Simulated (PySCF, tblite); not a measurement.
# H₂S: protonation, NMR shifts

Wanted: protonation, NMR shifts for H₂S (`S`).

Computed with tblite 0.8.0 and PySCF 2.14.0 and routines of our own; the level stands in each step. Atoms count from 0.

## (1) The starting structure

3 atoms, charge 0, multiplicity 1; geometry from: start built from the parent or by distance geometry.

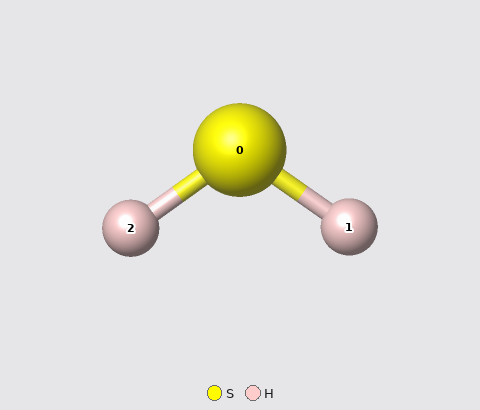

The starting geometry (sulfur yellow, hydrogen pink).

## (2) Relaxing the molecule with GFN2-xTB

Job settings and geometry (Å):

```
{"job": {"kind": "relax", "xc": "GFN2-xTB", "basis": "xTB"}, "charge": 0, "multiplicity": 1}
S      0.010300     0.542900    -0.005300
H     -1.144000    -0.268000    -0.023000
H      1.156600    -0.280000     0.003200
```

On the command line:

```
$ OMP_NUM_THREADS=1 python redox_run.py task.json out
```

This one command runs all jobs of the session in turn.

The log of the run:

```text
step      E/eV     max force
  0    -115.51192    1.630
  1    -115.58264    1.365
  2    -115.71437    2.042
  3    -115.76233    1.028
  4    -115.80560    0.271
  5    -115.81843    0.140
  6    -115.81919    0.047
  7    -115.81925    0.001
```

Along the way:

| step | energy from step 0 (eV) | largest force (eV/Å) |
| --- | --- | --- |
| 0 | 0.0000 | 1.6300 |
| 1 | -0.0707 | 1.3653 |
| 2 | -0.2024 | 2.0420 |
| 3 | -0.2504 | 1.0280 |
| 4 | -0.2937 | 0.2712 |
| 5 | -0.3065 | 0.1400 |
| 6 | -0.3073 | 0.0470 |
| 7 | -0.3073 | 0.0010 |

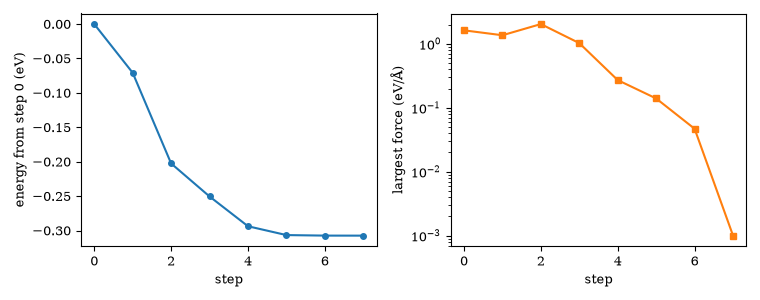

Energy and largest force along the relaxation.

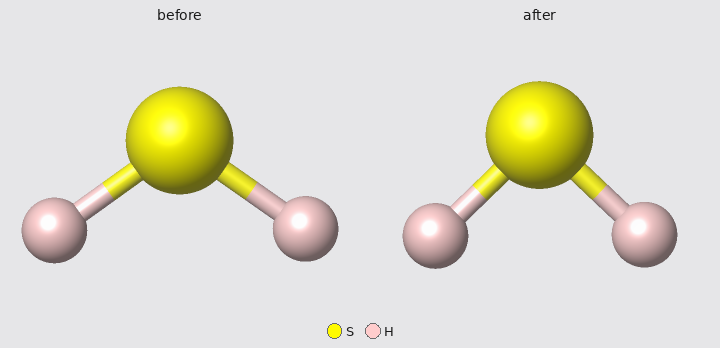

The geometry before (left) and after (right).

Distances of close pairs at the start and the end, largest changes first:

```
 bond  before (Å)  after (Å)  change (Å)
S0–H2       1.411      1.327      -0.084
S0–H1       1.411      1.327      -0.084
```

The final coordinates are the input of the step that follows.

## (3) Harmonic vibrations with GFN2-xTB

Job settings and geometry (Å):

```
{"job": {"kind": "ir", "xc": "GFN2-xTB", "basis": "xTB"}, "charge": 0, "multiplicity": 1}
S      0.010768     0.610692    -0.004896
H     -0.951249    -0.302947    -0.021011
H      0.963442    -0.312820     0.000800
```

The log of the run:

```text
mode    cm-1     km/mol
  1    1157.8      4.06
  2    2476.2     75.33
  3    2481.1    125.60
ZPE 36.576  H(298)-E 46.545  G(298)-E -14.710 kJ/mol  S 205.45 J/(mol K)
```

Which atoms move in the most intense modes:

```csv
cm⁻¹,km/mol,atoms
1158,4.1,"H1 48 %, H2 48 %"
2476,75.3,"H2 49 %, H1 48 %"
2481,125.6,"H1 49 %, H2 48 %"
```

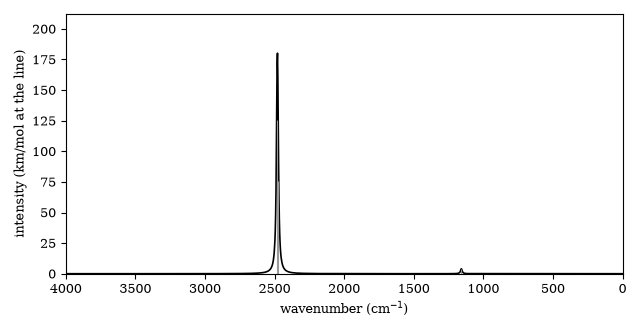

The infrared spectrum from these modes, unscaled. Lines are broadened to a width of 14 cm⁻¹ (Lorentzian).

## (4) Optimising the geometry at PBE0-D3(BJ)/def2-SVP

Job settings and geometry (Å):

```
{"job": {"xc": "PBE0", "basis": "def2-SVP", "d3": "d3bj", "grid": 1, "kind": "geom"}, "charge": 0, "multiplicity": 1}
S      0.010768     0.610692    -0.004896
H     -0.951249    -0.302947    -0.021011
H      0.963442    -0.312820     0.000800
```

The log of the run:

```text
step   0  E = -399.12047361  max force = 0.017035
step   1  E = -399.12094401  max force = 0.004563
step   2  E = -399.12098289  max force = 0.000257
step   3  E = -399.12098299  max force = 0.000004
optimisation converged
```

It took 0.87 s on 1 thread of Arm Neoverse V1, shared host.

Relaxation path:

```csv
step,energy from step 0 (eV),largest force component (eV/Å)
0,0.0000,0.8760
1,-0.0128,0.2346
2,-0.0139,0.0132
3,-0.0139,0.0002
```

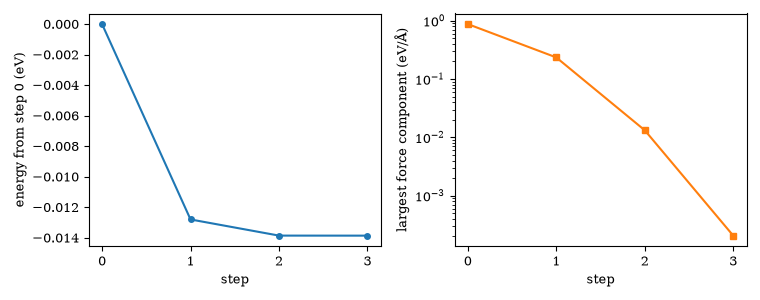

Energy and force, step by step.

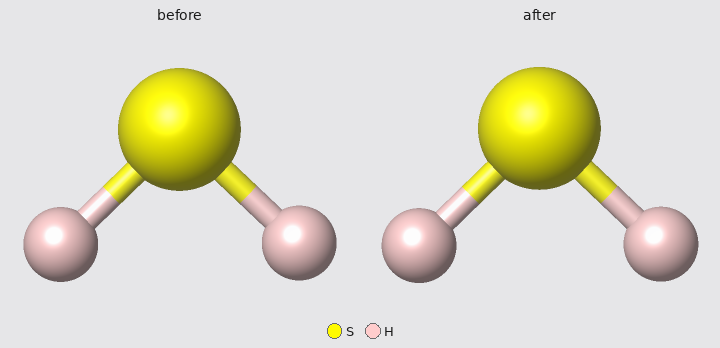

The geometry before (left) and after (right).

Distances of close pairs at the start and the end, largest changes first:

| bond | before (Å) | after (Å) | change (Å) |
| --- | --- | --- | --- |
| S0–H1 | 1.327 | 1.349 | +0.022 |
| S0–H2 | 1.327 | 1.349 | +0.022 |

The next job starts from the end point, and lists it.

```csv
at the end point,value
point group (found at 0.08 Å tolerance),C2v
"rotational constants (GHz, main isotopes)","304.1, 265.7, 141.8"
dipole moment (D),1.35
```

## (5) Harmonic vibrations (H₂S): PBE0-D3(BJ)/def2-SVP

Job settings and geometry (Å):

```
{"job": {"xc": "PBE0", "basis": "def2-SVP", "d3": "d3bj", "grid": 2, "kind": "hessian"}, "charge": 0, "multiplicity": 1}
S      0.010811     0.622283    -0.004558
H     -0.965267    -0.308973    -0.020294
H      0.977533    -0.318798     0.000051
```

The log of the run:

```text
coarse grid: 2864 points
cycle   1  E = -399.0758297863  dE = -9.974e-02  |g| = 1.672e-01  |ddm| = 1.384e+00
cycle   2  E = -399.0795794179  dE = -3.750e-03  |g| = 1.457e-01  |ddm| = 4.564e-01
cycle   3  E = -399.0861329181  dE = -6.554e-03  |g| = 3.612e-03  |ddm| = 2.107e-01
cycle   4  E = -399.0861364193  dE = -3.501e-06  |g| = 4.235e-04  |ddm| = 3.857e-03
final grid: 22496 points
cycle   5  E = -399.1209905851  dE = -4.399e-06  |g| = 2.903e-03  |ddm| = 1.426e-02
cycle   6  E = -399.1209914172  dE = -8.321e-07  |g| = 2.316e-03  |ddm| = 7.572e-03
cycle   7  E = -399.1209929492  dE = -1.532e-06  |g| = 9.167e-05  |ddm| = 3.429e-03
cycle   8  E = -399.1209929521  dE = -2.875e-09  |g| = 1.091e-05  |ddm| = 1.084e-04
cycle   9  E = -399.1209929521  dE = -3.973e-11  |g| = 8.020e-07  |ddm| = 1.193e-05
converged SCF energy = -399.1209929521

mode    cm-1
  1    1191.5
  2    2724.9
  3    2748.1
ZPE 39.863  H(298)-E 49.824  G(298)-E -11.546 kJ/mol  S 205.84 J/(mol K)
```

It took 1.6 s on 1 thread of Arm Neoverse V1, shared host.

Zero-point energy 39.86 kJ/mol (xTB gave 36.58).

## (6) Single point (H2S): wB97X-D3(BJ)/def2-TZVP

Geometry: PBE0-D3(BJ)/def2-SVP.

Job settings and geometry (Å):

```
{"job": {"kind": "sp", "xc": "wB97X", "basis": "def2-TZVP", "d3": "d3bj", "grid": 2}, "charge": 0, "multiplicity": 1}
S      0.010811     0.622283    -0.004558
H     -0.965267    -0.308973    -0.020294
H      0.977533    -0.318798     0.000051
```

The log of the run:

```text
coarse grid: 2864 points
cycle   1  E = -399.3998729134  dE = -1.533e-01  |g| = 1.952e-01  |ddm| = 1.049e+00
cycle   2  E = -399.4125845697  dE = -1.271e-02  |g| = 1.033e-01  |ddm| = 2.541e-01
cycle   3  E = -399.4152966752  dE = -2.712e-03  |g| = 1.603e-02  |ddm| = 8.424e-02
cycle   4  E = -399.4153808855  dE = -8.421e-05  |g| = 5.066e-03  |ddm| = 1.426e-02
cycle   5  E = -399.4153943763  dE = -1.349e-05  |g| = 8.543e-04  |ddm| = 6.413e-03
cycle   6  E = -399.4153949208  dE = -5.445e-07  |g| = 1.481e-04  |ddm| = 1.567e-03
final grid: 22496 points
cycle   7  E = -399.4188704758  dE = -5.663e-06  |g| = 1.561e-03  |ddm| = 7.287e-03
cycle   8  E = -399.4188708110  dE = -3.352e-07  |g| = 9.207e-04  |ddm| = 1.702e-03
cycle   9  E = -399.4188709246  dE = -1.136e-07  |g| = 4.571e-05  |ddm| = 6.857e-04
cycle  10  E = -399.4188709256  dE = -9.517e-10  |g| = 1.115e-05  |ddm| = 1.156e-04
converged SCF energy = -399.4188709256
```

It took 0.68 s on 1 thread of Arm Neoverse V1, shared host.

Orbitals, density, ELF and potential are computed afterwards from the orbital file.

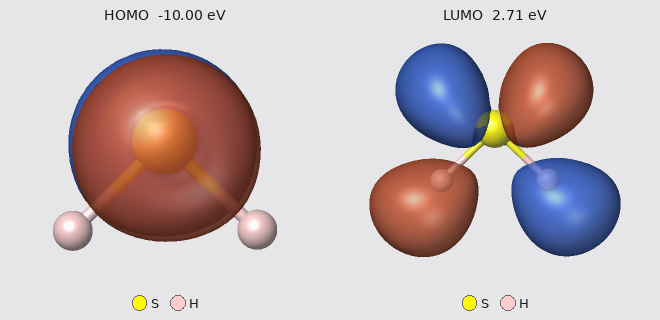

wB97X/def2-TZVP orbitals near the gap, drawn at the value that encloses 70 % of each; the two colours are the two signs.

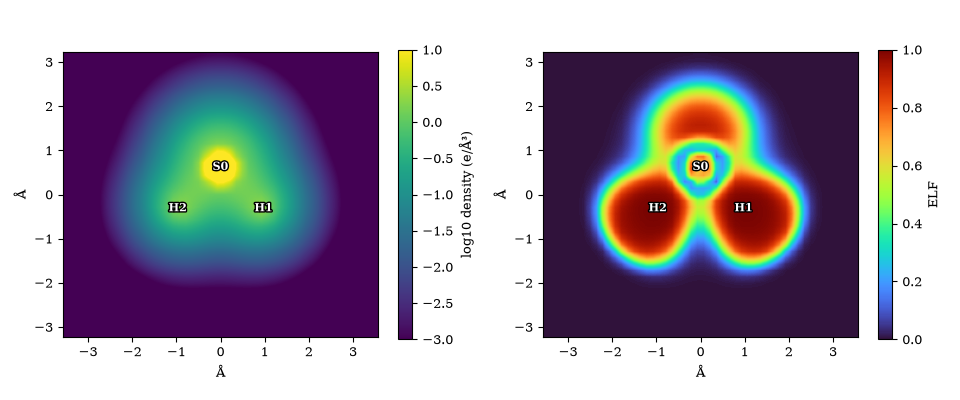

Density (left) and ELF (right) in a plane through or near 3 of the atoms.

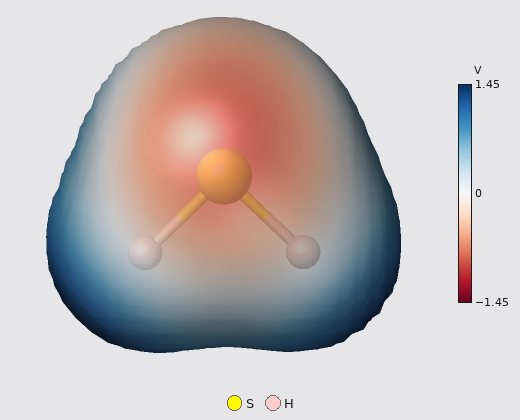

The potential that a unit positive charge feels on the 0.002 e/bohr³ surface, from -0.89 V near S0 to 1.45 V near H1.

## (7) Optimising the geometry with GFN2-xTB

This step treats H₃S+, `[SH3+]`.

Job settings and geometry (Å):

```
{"job": {"kind": "relax", "xc": "GFN2-xTB", "basis": "xTB"}, "charge": 1, "multiplicity": 1}
S      0.027100     0.616200    -0.009800
H     -0.976000    -0.300300    -0.043300
H      0.995000    -0.326400     0.003200
H     -0.006700     2.016800    -0.033800
```

The log of the run:

```text
step      E/eV     max force
  0    -114.35316    1.178
  1    -114.41969    1.153
  2    -114.70649    2.090
  3    -114.90608    2.982
  4    -115.25491    4.213
  5    -115.36418    2.737
  6    -115.56914    2.329
  7    -115.91537    1.665
  8    -116.06333    1.376
  9    -116.13271    1.110
 10    -116.24575    0.826
 11    -116.27016    0.674
 12    -116.28312    0.224
 13    -116.28438    0.062
 14    -116.28451    0.038
 15    -116.28458    0.035
 16    -116.28468    0.031
 17    -116.28474    0.031
 18    -116.28477    0.024
 19    -116.28478    0.011
 20    -116.28479    0.003
```

Step by step:

```
step  energy from step 0 (eV)  largest force (eV/Å)
   0                   0.0000                1.1779
   1                  -0.0665                1.1533
   2                  -0.3533                2.0899
   3                  -0.5529                2.9815
   4                  -0.9017                4.2126
   5                  -1.0110                2.7368
   6                  -1.2160                2.3285
   7                  -1.5622                1.6653
   8                  -1.7102                1.3760
   9                  -1.7796                1.1101
  10                  -1.8926                0.8263
  11                  -1.9170                0.6736
  12                  -1.9300                0.2238
  13                  -1.9312                0.0623
  14                  -1.9313                0.0381
  15                  -1.9314                0.0351
  16                  -1.9315                0.0308
  17                  -1.9316                0.0309
  18                  -1.9316                0.0238
  19                  -1.9316                0.0110
  20                  -1.9316                0.0035
```

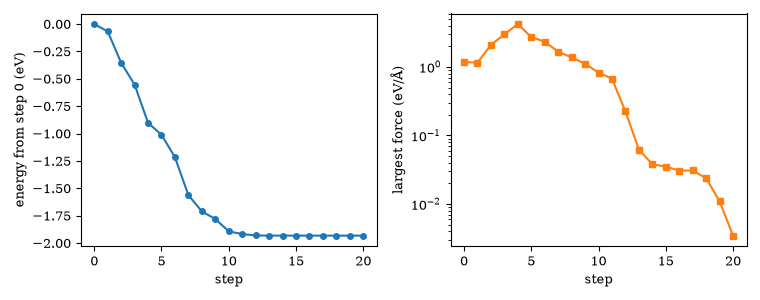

Energy and largest force along the relaxation.

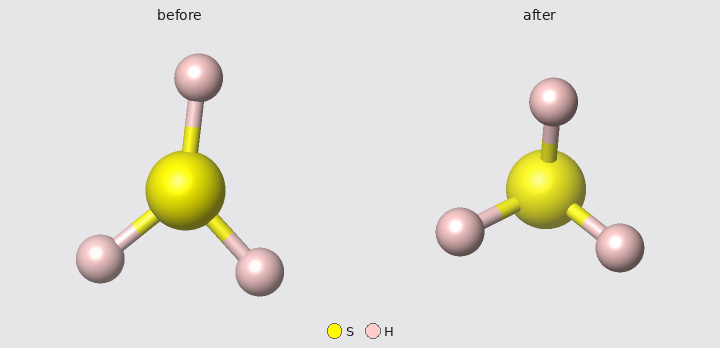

The geometry before (left) and after (right).

Close pairs (by a distance rule), those that changed most:

| bond | before (Å) | after (Å) | change (Å) |
| --- | --- | --- | --- |
| S0–H3 | 1.401 | 1.355 | -0.046 |
| S0–H1 | 1.359 | 1.355 | -0.004 |
| S0–H2 | 1.351 | 1.355 | +0.004 |

The final coordinates are the input of the step that follows.

## (8) Harmonic vibrations with GFN2-xTB

Job settings and geometry (Å):

```
{"job": {"kind": "ir", "xc": "GFN2-xTB", "basis": "xTB"}, "charge": 1, "multiplicity": 1}
S      0.006541     0.503141     0.526427
H     -0.974416    -0.075949    -0.207415
H      1.003382    -0.063652    -0.195748
H      0.003797     1.642692    -0.206957
```

The log of the run:

```text
mode    cm-1     km/mol
  1    1037.3      0.93
  2    1073.6      0.00
  3    1073.8      0.00
  4    2278.4      5.70
  5    2278.9      5.70
  6    2283.9      8.38
ZPE 59.968  H(298)-E 70.114  G(298)-E 7.656 kJ/mol  S 209.49 J/(mol K)
```

Which atoms move in the most intense modes:

```csv
cm⁻¹,km/mol,atoms
1037,0.9,"H2 31 %, H3 31 %, H1 31 %"
2278,5.7,"H2 54 %, H3 43 %"
2279,5.7,"H1 58 %, H3 24 %, H2 16 %"
2284,8.4,"H1 39 %, H3 30 %, H2 28 %"
```

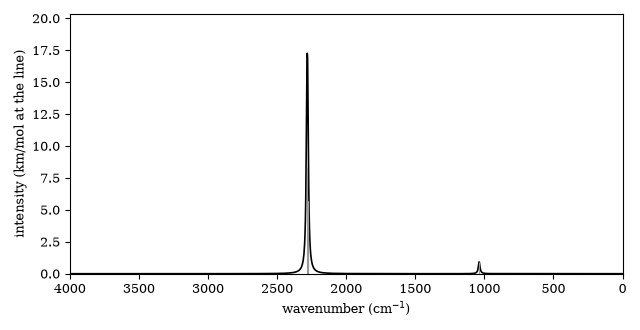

The infrared spectrum from these modes, unscaled. Lines are broadened to a width of 14 cm⁻¹ (Lorentzian).

## (9) Optimising the geometry at PBE0-D3(BJ)/def2-SVP

This step treats H₃S+, `[SH3+]`.

Job settings and geometry (Å):

```
{"job": {"xc": "PBE0", "basis": "def2-SVP", "d3": "d3bj", "grid": 1, "kind": "geom"}, "charge": 1, "multiplicity": 1}
S      0.006541     0.503141     0.526427
H     -0.974416    -0.075949    -0.207415
H      1.003382    -0.063652    -0.195748
H      0.003797     1.642692    -0.206957
```

The log of the run:

```text
step   0  E = -399.40121331  max force = 0.004740
step   1  E = -399.40139747  max force = 0.002461
step   2  E = -399.40141022  max force = 0.000099
optimisation converged
```

It took 0.69 s on 1 thread of Arm Neoverse V1, shared host.

The steps of the relaxation:

```
step  energy from step 0 (eV)  largest force component (eV/Å)
   0                   0.0000                          0.2437
   1                  -0.0050                          0.1265
   2                  -0.0054                          0.0051
```

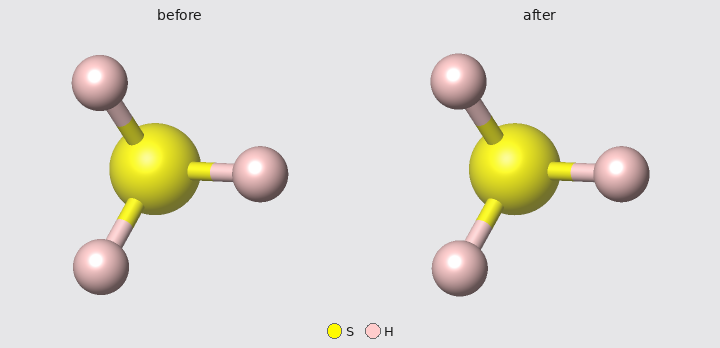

The geometry before (left) and after (right).

Close pairs (by a distance rule), those that changed most:

| bond | before (Å) | after (Å) | change (Å) |
| --- | --- | --- | --- |
| S0–H1 | 1.355 | 1.364 | +0.009 |
| S0–H3 | 1.355 | 1.364 | +0.009 |
| S0–H2 | 1.355 | 1.364 | +0.009 |

The end geometry stands in the next job.

```csv
at the end point,value
point group (found at 0.08 Å tolerance),C3v
"rotational constants (GHz, main isotopes)","146.1, 146.1, 124.3"
```

## (10) Harmonic vibrations (H3S+): PBE0-D3(BJ)/def2-SVP

Job settings and geometry (Å):

```
{"job": {"xc": "PBE0", "basis": "def2-SVP", "d3": "d3bj", "grid": 2, "kind": "hessian"}, "charge": 1, "multiplicity": 1}
S      0.006420     0.503710     0.517645
H     -0.989779    -0.085253    -0.204441
H      1.018679    -0.072848    -0.192014
H      0.003750     1.660400    -0.205374
```

The log of the run:

```text
coarse grid: 3488 points
cycle   1  E = -399.3532819354  dE =  2.617e-01  |g| = 1.838e-01  |ddm| = 1.567e+00
cycle   2  E = -399.3642042431  dE = -1.092e-02  |g| = 8.962e-02  |ddm| = 4.585e-01
cycle   3  E = -399.3664148754  dE = -2.211e-03  |g| = 1.210e-02  |ddm| = 1.247e-01
cycle   4  E = -399.3664496781  dE = -3.480e-05  |g| = 4.332e-03  |ddm| = 1.862e-02
cycle   5  E = -399.3664556579  dE = -5.980e-06  |g| = 1.624e-04  |ddm| = 4.921e-03
final grid: 27864 points
cycle   6  E = -399.4014180960  dE = -4.912e-06  |g| = 3.037e-03  |ddm| = 1.448e-02
cycle   7  E = -399.4014189530  dE = -8.570e-07  |g| = 2.481e-03  |ddm| = 6.887e-03
cycle   8  E = -399.4014206972  dE = -1.744e-06  |g| = 6.764e-05  |ddm| = 3.163e-03
cycle   9  E = -399.4014206987  dE = -1.500e-09  |g| = 1.142e-05  |ddm| = 7.139e-05
cycle  10  E = -399.4014206987  dE = -4.115e-11  |g| = 5.875e-07  |ddm| = 1.291e-05
converged SCF energy = -399.4014206987

mode    cm-1
  1    1033.3
  2    1196.0
  3    1196.0
  4    2623.1
  5    2647.5
  6    2647.5
ZPE 67.849  H(298)-E 77.940  G(298)-E 15.500 kJ/mol  S 209.43 J/(mol K)
```

It took 2.7 s on 1 thread of Arm Neoverse V1, shared host; peak memory 0.47 GiB.

Zero-point energy 67.85 kJ/mol (xTB gave 59.97).

## (11) Single point (H3S+): wB97X-D3(BJ)/def2-TZVP

Geometry: PBE0-D3(BJ)/def2-SVP.

Job settings and geometry (Å):

```
{"job": {"kind": "sp", "xc": "wB97X", "basis": "def2-TZVP", "d3": "d3bj", "grid": 2}, "charge": 1, "multiplicity": 1}
S      0.006420     0.503710     0.517645
H     -0.989779    -0.085253    -0.204441
H      1.018679    -0.072848    -0.192014
H      0.003750     1.660400    -0.205374
```

The log of the run:

```text
coarse grid: 3488 points
cycle   1  E = -399.6625653897  dE =  2.519e-01  |g| = 2.957e-01  |ddm| = 1.187e+00
cycle   2  E = -399.6946527808  dE = -3.209e-02  |g| = 1.240e-01  |ddm| = 3.763e-01
cycle   3  E = -399.6973107070  dE = -2.658e-03  |g| = 2.060e-02  |ddm| = 9.939e-02
cycle   4  E = -399.6974531904  dE = -1.425e-04  |g| = 5.443e-03  |ddm| = 2.221e-02
cycle   5  E = -399.6974657380  dE = -1.255e-05  |g| = 1.607e-03  |ddm| = 5.040e-03
cycle   6  E = -399.6974669120  dE = -1.174e-06  |g| = 2.066e-04  |ddm| = 1.928e-03
final grid: 27864 points
cycle   7  E = -399.7009537975  dE = -6.876e-06  |g| = 1.676e-03  |ddm| = 7.436e-03
cycle   8  E = -399.7009541866  dE = -3.891e-07  |g| = 9.571e-04  |ddm| = 1.529e-03
cycle   9  E = -399.7009543024  dE = -1.159e-07  |g| = 4.833e-05  |ddm| = 6.583e-04
cycle  10  E = -399.7009543034  dE = -9.898e-10  |g| = 1.104e-05  |ddm| = 1.160e-04
converged SCF energy = -399.7009543034
```

It took 0.4 s on 1 thread of Arm Neoverse V1, shared host.

## (12) Single point (H₂S): wB97X-D3(BJ)/def2-TZVP in N,N-dimethylformamide

Geometry: PBE0-D3(BJ)/def2-SVP.

Job settings and geometry (Å):

```
{"job": {"kind": "sp", "xc": "wB97X", "basis": "def2-TZVP", "d3": "d3bj", "grid": 2, "solvent": "N,N-dimethylformamide"}, "charge": 0, "multiplicity": 1}
S      0.010811     0.622283    -0.004558
H     -0.965267    -0.308973    -0.020294
H      0.977533    -0.318798     0.000051
```

The log of the run:

```text
final grid: 22496 points
cycle   1  E = -399.4234441576  dE = -5.286e-04  |g| = 1.126e-02  |ddm| = 5.397e-02
cycle   2  E = -399.4235037188  dE = -5.956e-05  |g| = 4.877e-03  |ddm| = 2.493e-02
cycle   3  E = -399.4235121575  dE = -8.439e-06  |g| = 1.721e-03  |ddm| = 6.954e-03
cycle   4  E = -399.4235142521  dE = -2.095e-06  |g| = 3.149e-04  |ddm| = 5.685e-03
cycle   5  E = -399.4235143249  dE = -7.274e-08  |g| = 4.513e-05  |ddm| = 1.139e-03
cycle   6  E = -399.4235143266  dE = -1.707e-09  |g| = 6.659e-06  |ddm| = 1.597e-04
converged SCF energy = -399.4235143266
```

It took 0.32 s on 1 thread of Arm Neoverse V1, shared host.

[end of part 1 of 2]
